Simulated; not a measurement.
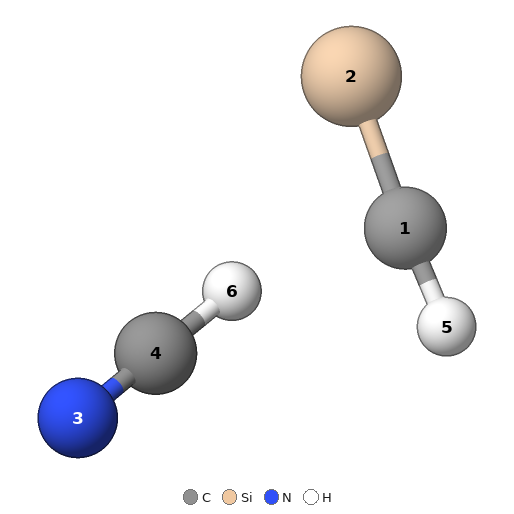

The species has charge −1 and is a spin singlet. The computed structure is the end point of a PBE0-D4/def2-TZVPD optimisation. No frequency run is at hand to confirm it as a minimum.

Give the bond lengths.

```
  bond  length (Å)
C1–Si2       1.639
 C1–H5       1.082
 N3–C4       1.150
 C4–H6       1.118
```

Time and hardware: the PBE0-D4/def2-TZVPD run behind this (6 atoms in its input) took 30 s of wall time on 2 threads of AMD EPYC 7R43. The host was shared with other jobs. The program was a development build.
